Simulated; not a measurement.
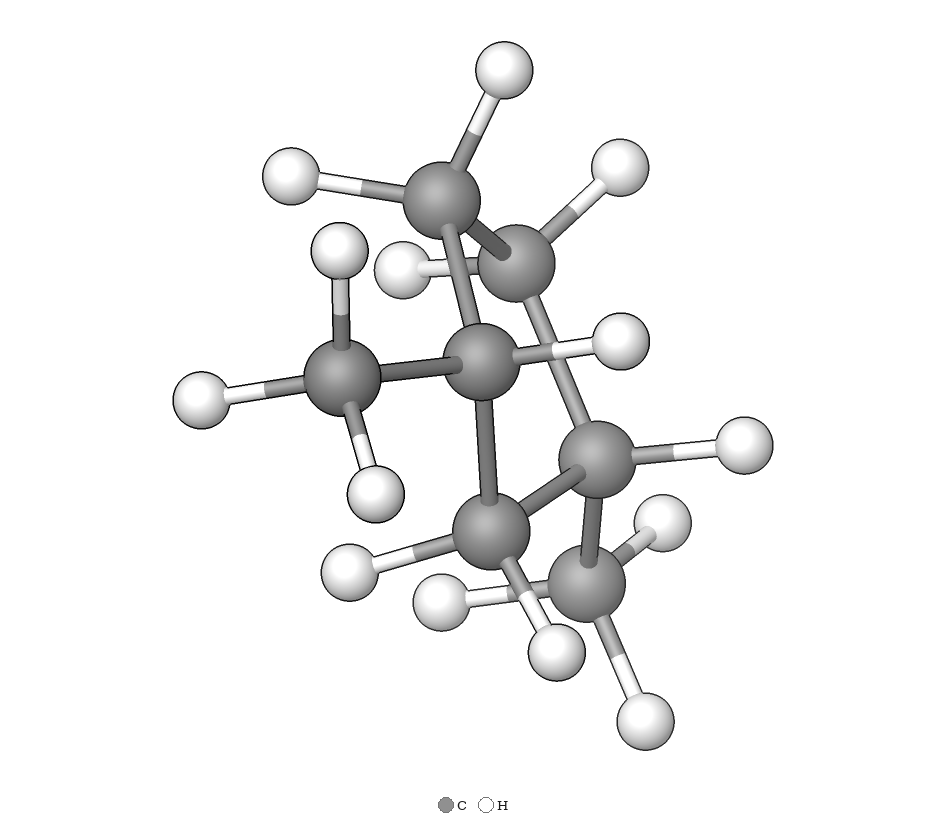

The structure as it stands in the input.

Input:

```yaml
crystal:
  periodic: [false, false, false]
  atoms:
    - {symbol: C, position_ang: [-2.003037, -1.627075, 0.231970]}
    - {symbol: C, position_ang: [-0.604092, -1.115518, -0.044659]}
    - {symbol: C, position_ang: [0.231898, -0.860730, 1.219973]}
    - {symbol: C, position_ang: [1.203938, 0.282435, 0.868449]}
    - {symbol: C, position_ang: [0.906891, 0.663069, -0.591049]}
    - {symbol: C, position_ang: [1.177776, 2.117416, -0.917805]}
    - {symbol: C, position_ang: [-0.538989, 0.218988, -0.777782]}
    - {symbol: H, position_ang: [-1.981422, -2.573255, 0.779564]}
    - {symbol: H, position_ang: [-2.563724, -0.906782, 0.836184]}
    - {symbol: H, position_ang: [-2.560720, -1.792165, -0.693786]}
    - {symbol: H, position_ang: [-0.077698, -1.855274, -0.662010]}
    - {symbol: H, position_ang: [-0.430549, -0.560390, 2.037920]}
    - {symbol: H, position_ang: [0.745431, -1.765385, 1.553383]}
    - {symbol: H, position_ang: [2.251288, 0.005194, 1.007995]}
    - {symbol: H, position_ang: [1.023513, 1.148553, 1.512925]}
    - {symbol: H, position_ang: [1.529485, 0.036969, -1.243593]}
    - {symbol: H, position_ang: [2.224836, 2.378260, -0.741144]}
    - {symbol: H, position_ang: [0.951479, 2.343082, -1.963347]}
    - {symbol: H, position_ang: [0.562597, 2.773171, -0.293460]}
    - {symbol: H, position_ang: [-1.211619, 0.939593, -0.292049]}
    - {symbol: H, position_ang: [-0.837261, 0.149865, -1.827707]}
basis:
  gaussian: {orbitals: "6-31G*"}
hamiltonian: {xc: {name: BLYP}, dispersion: d3bj}
md: {timestep: 0.5 fs, n_steps: 50, ensemble: nvt_langevin, temperature: 1500, initial_velocities: maxwell_boltzmann, friction: 0.01, seed: 365}
```

It was started with:

```sh
dft run in.yaml --threads 2 --pin off --events-out ev --progress --plain --max-ram 32768MiB --backend cpu
```

Result (its end):

```
mean field -7480.69997942 eV, -274.9106536431 hartree, gradient 1.7e-5 eV, S^2 0.000000; 1 other end points of the search recorded, 0 dependent functions left out
the calculation of the forces begins
reference -7480.70032699 eV, -274.9106664162 hartree; 28, 28 occupied and 105, 105 virtual orbitals, 1785 factors
md step    50: t =    25.00 fs  T =   951.0 K  F+E_penalty+E_count = -7481.68095757 eV  E_kin = 2.581325 eV  (51 SCF iters, 3 dispersion substeps)
Total energy: -7481.68130514 eV, -274.9467166982 hartree
Atom 0 at    -2.028539    -1.612174     0.454167 Å, force    -0.486391    -1.175828    -2.059357 eV/Å
Atom 1 at    -0.757172    -0.980817    -0.015326 Å, force     2.358806     2.776274     1.529547 eV/Å
Atom 2 at     0.370724    -0.858483     1.216719 Å, force    -1.987600     2.064394     0.848643 eV/Å
Atom 3 at     1.384014     0.389134     0.897235 Å, force    -2.955813     0.326546    -1.977987 eV/Å
Atom 4 at     0.943647     0.709167    -0.746998 Å, force     0.384038     0.349381     1.701570 eV/Å
Atom 5 at     1.491481     2.069758    -1.279978 Å, force     1.753923    -0.122339     1.741523 eV/Å
Atom 6 at    -0.670494     0.487514    -0.638679 Å, force     0.083032    -1.452552    -1.971556 eV/Å
Atom 7 at    -1.690197    -2.344473     1.157229 Å, force    -0.425618    -0.571053     1.377170 eV/Å
Atom 8 at    -2.845000    -0.966803     0.747015 Å, force    -0.300295     0.308171     0.633386 eV/Å
Atom 9 at    -2.381483    -2.274375    -0.403321 Å, force    -0.275349     0.748118     0.640703 eV/Å
Atom 10 at    -0.410667    -1.637079    -0.760088 Å, force     1.174787    -0.950617    -1.289491 eV/Å
Atom 11 at    -0.343463    -0.471853     2.080019 Å, force     1.415795    -0.987408    -0.979352 eV/Å
Atom 12 at     0.846999    -1.833601     1.527561 Å, force    -0.278526     0.826337    -0.332570 eV/Å
Atom 13 at     2.372145     0.048072     0.874285 Å, force     1.984280    -0.506971     0.074257 eV/Å
Atom 14 at     1.338569     1.363779     1.547567 Å, force    -0.359947    -1.730841    -0.919419 eV/Å
Atom 15 at     1.524895    -0.020101    -1.356358 Å, force    -0.851246    -0.456256     0.271722 eV/Å
Atom 16 at     2.718597     2.188772    -1.097262 Å, force    -2.912628    -0.439545    -0.543783 eV/Å
Atom 17 at     1.259265     2.152699    -2.333573 Å, force     0.090876     0.274494    -0.657212 eV/Å
Atom 18 at     1.015902     2.894705    -0.723210 Å, force     0.079447     0.211827    -0.154915 eV/Å
Atom 19 at    -0.981990     1.257860     0.093478 Å, force    -0.511728    -0.107009    -0.381777 eV/Å
Atom 20 at    -1.386527     0.459842    -1.679641 Å, force     2.020158     0.614880     2.448899 eV/Å
Dipole moment:     0.001256    -0.065949    -0.014558 e Å
```

The calculation finished and met its thresholds.

Time and hardware: the run behind this (21 atoms in its input) needed 3 min (wall time) on 2 threads of AMD EPYC 7R13. The host was shared, so the time is rough. The program was a development build.
